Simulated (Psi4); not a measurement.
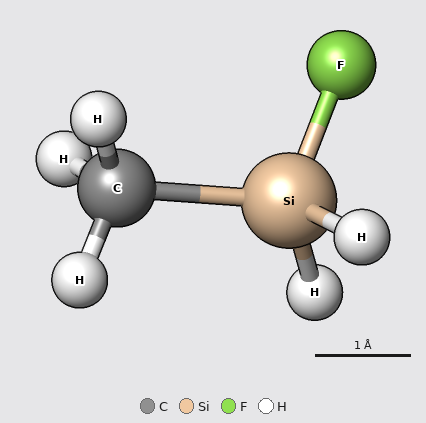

Fig. 1: The input geometry (ball-and-stick view, seen at a tilt). Bond lengths as drawn: C–H 1.09 Å, C–Si 1.85 Å, F–Si 1.60 Å and H–Si 1.48 Å.

**Run report: CH5FSi, energy and gradient calculation**

- system: CH5FSi, SMILES C[SiH2]F
- method: HF/def2-TZVP, RHF (Psi4 1.11)

The geometry comes from this level: PBE0-D4/def2-TZVP.

### Log
```
Psi4 1.11 release

gradient() will perform analytic gradient computation.

   => Loading Basis Set <=

    Name: DEF2-TZVP
    Role: ORBITAL
    Keyword: BASIS

         ---------------------------------------------------------
                                   SCF
                              RHF Reference
                        1 Threads,   1525 MiB Core
         ---------------------------------------------------------

  ==> Geometry <==

    Molecular point group: c1
    Full point group: C1

    Geometry (in Angstrom), charge = 0, multiplicity = 1:

       Center              X                  Y                   Z               Mass
    ------------   -----------------  -----------------  -----------------  -----------------
         C           -1.169272530917     1.033986680762    -0.477327698947    12.000000000000
         SI          -0.199472530917    -0.308313319238     0.354872301053    27.976926534650
         F            1.298627469083    -0.315913319238    -0.219127698947    18.998403162730
         H           -1.210272530917     0.876186680762    -1.557427698947     1.007825032230
         H           -2.194572530917     1.046886680762    -0.096827698947     1.007825032230
         H           -0.725072530917     2.013986680762    -0.288727698947     1.007825032230
         H           -0.109172530917    -0.087113319238     1.820372301053     1.007825032230
         H           -0.781572530917    -1.647513319238     0.085672301053     1.007825032230

  Running in c1 symmetry.

  Rotational constants: A =      0.66577  B =      0.22349  C =      0.18395 [cm^-1]
  Rotational constants: A =  19959.29733  B =   6700.11118  C =   5514.68151 [MHz]
  Nuclear repulsion =  115.959115419017664

  Charge       = 0
  Multiplicity = 1
  Electrons    = 34
  Nalpha       = 17
  Nbeta        = 17

  ==> Algorithm <==

  SCF Algorithm Type is DF.
  DIIS enabled.
  MOM disabled.
  Fractional occupation disabled.
  Guess Type is MODHUCKEL.
  Energy threshold   = 1.00e-08
  Density threshold  = 1.00e-08
  Integral threshold = 1.00e-12

  ==> Primary Basis <==

  Basis Set: DEF2-TZVP
    Blend: DEF2-TZVP
    Number of shells: 55
    Number of basis functions: 129
    Number of Cartesian functions: 144
    Spherical Harmonics?: true
    Max angular momentum: 3

   => Loading Basis Set <=

    Name: (DEF2-TZVP AUX)
    Role: JKFIT
    Keyword: DF_BASIS_SCF

  ==> Integral Setup <==

  DFHelper Memory: AOs need 0.050 GiB; user supplied 1.118 GiB.
  SCF_SUBTYPE=INCORE selected. In-core MEM_DF algorithm will be used.
  Using in-core AOs.

  ==> MemDFJK: Density-Fitted J/K Matrices <==

    J tasked:                   Yes
    K tasked:                   Yes
    wK tasked:                   No
    Memory [MiB]:              1144
    Algorithm:                 Core
    Schwarz Cutoff:           1E-12
    Mask sparsity (%):       1.0696
    Fitting Condition:        1E-10

   => Auxiliary Basis Set <=

  Basis Set: (DEF2-TZVP AUX)
    Blend: DEF2-UNIVERSAL-JKFIT
    Number of shells: 118
    Number of basis functions: 370
    Number of Cartesian functions: 437
    Spherical Harmonics?: true
    Max angular momentum: 4

  Minimum eigenvalue in the overlap matrix is 1.2622331671E-03.
  Reciprocal condition number of the overlap matrix is 1.8063644881E-04.
    Using symmetric orthogonalization.

  ==> Pre-Iterations <==

   -------------------------------------------------------
    Irrep   Nso     Nmo     Nalpha   Nbeta   Ndocc  Nsocc
   -------------------------------------------------------
     A        129     129      17      17      17       0
   -------------------------------------------------------
    Total     129     129      17      17      17       0
   -------------------------------------------------------

  ==> Iterations <==

                           Total Energy        Delta E     RMS |[F,P]|

   @DF-RHF iter   1:  -428.36678610265261   -4.28367e+02   1.25605e-02 ADIIS/DIIS
   @DF-RHF iter   2:  -429.20191875724930   -8.35133e-01   3.60843e-03 ADIIS/DIIS
   @DF-RHF iter   3:  -429.28364572313444   -8.17270e-02   1.39919e-03 ADIIS/DIIS
   @DF-RHF iter   4:  -429.29653136277068   -1.28856e-02   2.66874e-04 ADIIS/DIIS
   @DF-RHF iter   5:  -429.29720246595383   -6.71103e-04   8.75642e-05 DIIS
   @DF-RHF iter   6:  -429.29729921171435   -9.67458e-05   1.83131e-05 DIIS
   @DF-RHF iter   7:  -429.29730393525932   -4.72354e-06   4.22560e-06 DIIS
   @DF-RHF iter   8:  -429.29730427892241   -3.43663e-07   7.67421e-07 DIIS
   @DF-RHF iter   9:  -429.29730429064534   -1.17229e-08   1.38030e-07 DIIS
   @DF-RHF iter  10:  -429.29730429101318   -3.67834e-10   2.96192e-08 DIIS
   @DF-RHF iter  11:  -429.29730429102926   -1.60867e-11   6.00690e-09 DIIS
  Energy and wave function converged.

  ==> Post-Iterations <==

    Orbital Energies [Eh]
    ---------------------

    Doubly Occupied:

       1A    -68.802363     2A    -26.275278     3A    -11.216144
       4A     -6.147906     5A     -4.255356     6A     -4.254313
       7A     -4.254102     8A     -1.575957     9A     -0.960972
      10A     -0.753023    11A     -0.660430    12A     -0.659960
      13A     -0.619017    14A     -0.571904    15A     -0.561825
      16A     -0.473489    17A     -0.464322

    Virtual:

      18A      0.124343    19A      0.133640    20A      0.184249
      21A      0.195161    22A      0.202002    23A      0.218980
      24A      0.222878    25A      0.286295    26A      0.307790
      27A      0.327947    28A      0.332571    29A      0.339892
      30A      0.403110    31A      0.430389    32A      0.432046
      33A      0.472579    34A      0.478752    35A      0.524670
      36A      0.560880    37A      0.629963    38A      0.634503
      39A      0.663433    40A      0.723573    41A      0.746735
      42A      0.790271    43A      0.850821    44A      0.872483
      45A      0.881028    46A      0.940994    47A      0.988319
      48A      1.064525    49A      1.109592    50A      1.162217
      51A      1.169662    52A      1.224645    53A      1.239569
      54A      1.246705    55A      1.250559    56A      1.275975
      57A      1.322041    58A      1.406066    59A      1.417630
      60A      1.466130    61A      1.532152    62A      1.553124
      63A      1.613173    64A      1.614613    65A      1.723424
      66A      1.747296    67A      1.792143    68A      1.846492
      69A      1.859672    70A      1.881731    71A      2.122192
      72A      2.124840    73A      2.148051    74A      2.202185
      75A      2.211207    76A      2.274522    77A      2.288959
      78A      2.331979    79A      2.434368    80A      2.451062
      81A      2.544690    82A      2.615001    83A      2.640958
      84A      2.656558    85A      2.689454    86A      2.752098
      87A      2.764606    88A      2.861162    89A      2.861960
      90A      2.875046    91A      2.916812    92A      2.985423
      93A      3.043352    94A      3.157194    95A      3.172251
      96A      3.456502    97A      3.460905    98A      3.623737
      99A      3.648181   100A      3.664824   101A      3.668083
     102A      3.802515   103A      3.830946   104A      3.895646
     105A      3.906773   106A      3.915335   107A      4.182842
     108A      4.508167   109A      4.598634   110A      4.605373
     111A      4.739588   112A      6.716827   113A      6.830117
     114A      6.973771   115A      7.410983   116A      7.412015
     117A      7.427906   118A      7.433154   119A      7.465008
     120A      7.491939   121A      7.715541   122A      8.953263
     123A      8.961433   124A      9.199461   125A      9.225042
     126A      9.384112   127A     11.972452   128A     23.265441
     129A     58.744274

    Final Occupation by Irrep:
              A
    DOCC [    17 ]
    NA   [    17 ]
    NB   [    17 ]

  @DF-RHF Final Energy:  -429.29730429102926

   => Energetics <=

    Nuclear Repulsion Energy =            115.9591154190176638
    One-Electron Energy =                -825.5001130995486847
    Two-Electron Energy =                 280.2436933895018001
    Total Energy =                       -429.2973042910292634

Computation Completed

Properties will be evaluated at   0.000000,   0.000000,   0.000000 [a0]

Properties computed using the SCF density matrix

 Multipole Moments:

 ------------------------------------------------------------------------------------
     Multipole            Electronic (a.u.)      Nuclear  (a.u.)        Total (a.u.)
 ------------------------------------------------------------------------------------

 L = 1.  Multiply by 2.5417464519 to convert [e a0] to [Debye]
 Dipole X            :          5.2600335           -5.9361325           -0.6760990
 Dipole Y            :         -2.1210988            2.3560107            0.2349119
 Dipole Z            :         -0.1288315            0.1798230            0.0509915
 Magnitude           :                                                    0.7175609

 ------------------------------------------------------------------------------------

	total time  =          2 seconds =       0.03 minutes

         ------------------------------------------------------------
                                   SCF GRAD
         ------------------------------------------------------------

  ==> Geometry <==

    Molecular point group: c1
    Full point group: C1

    Geometry (in Angstrom), charge = 0, multiplicity = 1:

       Center              X                  Y                   Z               Mass
    ------------   -----------------  -----------------  -----------------  -----------------
         C           -1.169272530917     1.033986680762    -0.477327698947    12.000000000000
         SI          -0.199472530917    -0.308313319238     0.354872301053    27.976926534650
         F            1.298627469083    -0.315913319238    -0.219127698947    18.998403162730
         H           -1.210272530917     0.876186680762    -1.557427698947     1.007825032230
         H           -2.194572530917     1.046886680762    -0.096827698947     1.007825032230
         H           -0.725072530917     2.013986680762    -0.288727698947     1.007825032230
         H           -0.109172530917    -0.087113319238     1.820372301053     1.007825032230
         H           -0.781572530917    -1.647513319238     0.085672301053     1.007825032230

  Nuclear repulsion =  115.959115419017664

  ==> Basis Set <==

  Basis Set: DEF2-TZVP
    Blend: DEF2-TZVP
    Number of shells: 55
    Number of basis functions: 129
    Number of Cartesian functions: 144
    Spherical Harmonics?: true
    Max angular momentum: 3

  ==> DFJKGrad: Density-Fitted SCF Gradients <==

    Gradient:                    1
    J tasked:                  Yes
    K tasked:                  Yes
    wK tasked:                  No
    Integrals threads:           1
    Memory [MiB]:             1144
    Schwarz Cutoff:          1E-12
    Fitting Condition:       1E-10

   => Auxiliary Basis Set <=

  Basis Set: (DEF2-TZVP AUX)
    Blend: DEF2-UNIVERSAL-JKFIT
    Number of shells: 118
    Number of basis functions: 370
    Number of Cartesian functions: 437
    Spherical Harmonics?: true
    Max angular momentum: 4

  -Total Gradient:
     Atom            X                  Y                   Z
    ------   -----------------  -----------------  -----------------
       1        0.003355317357    -0.005089129325     0.003233153849
       2       -0.013396574196     0.005343832886     0.000418644965
       3        0.014582805243    -0.000177865902    -0.005514068894
       4       -0.000069121569    -0.001076748591    -0.004970391222
       5       -0.004628722164    -0.000133921847     0.001880031908
       6        0.002271672820     0.004441030274     0.001157244246
       7        0.000007362217     0.000807178965     0.004641273316
       8       -0.002122739707    -0.004114376460    -0.000845888169

	total time  =          1 seconds =       0.02 minutes
```

### Standard output
```
gradient / Eh bohr^-1
[[ 3.3550e-03 -5.0890e-03  3.2330e-03]
 [-1.3397e-02  5.3440e-03  4.1900e-04]
 [ 1.4583e-02 -1.7800e-04 -5.5140e-03]
 [-6.9000e-05 -1.0770e-03 -4.9700e-03]
 [-4.6290e-03 -1.3400e-04  1.8800e-03]
 [ 2.2720e-03  4.4410e-03  1.1570e-03]
 [ 7.0000e-06  8.0700e-04  4.6410e-03]
 [-2.1230e-03 -4.1140e-03 -8.4600e-04]]
energy = -429.2973042910 Eh
```

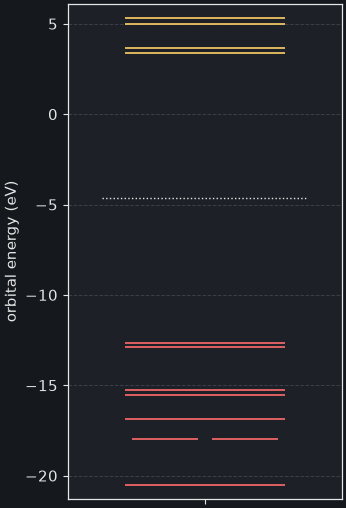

Fig. 2: Orbital energies near the frontier; the dotted line parts filled from empty levels, and levels within 0.02 eV of each other stand side by side. Highest filled −12.63 eV, lowest empty 3.38 eV, 16.01 eV apart.

This output came from the following input.

### The input (calc.py)
```python
import psi4

psi4.set_memory(1600000000)
psi4.set_num_threads(1)
psi4.set_output_file('ch5fsi.out', False)

geom = psi4.geometry("""
0 1
C     -0.521400     0.700300    -0.437000
Si     0.448400    -0.642000     0.395200
F      1.946500    -0.649600    -0.178800
H     -0.562400     0.542500    -1.517100
H     -1.546700     0.713200    -0.056500
H     -0.077200     1.680300    -0.248400
H      0.538700    -0.420800     1.860700
H     -0.133700    -1.981200     0.126000
symmetry c1
""")

psi4.set_options(dict(basis='def2-TZVP', scf_type='df', guess='modhuckel'))

E, wfn = psi4.gradient("hf", return_wfn=True)
print('gradient / Eh bohr^-1')
print(E.np.round(6))
print(f'energy = {wfn.energy():.10f} Eh')
```

Command:
```bash
python calc.py
```

### Results in brief

| quantity | value |
| --- | --- |
| outcome | converged |
| total energy | −429.297304 hartree |
| basis functions | 129 |
| largest force | 0.802 eV/Å |
| HOMO | −12.63 eV |
| LUMO | 3.38 eV |
| dipole moment | 1.82 D |
| hardware | 1 thread of Intel Xeon @ 2.50GHz (Skylake/Cascade Lake), 16 GiB of memory available, shared host |
| wall time | 4.2 s |
| peak memory | 0.26 GiB |
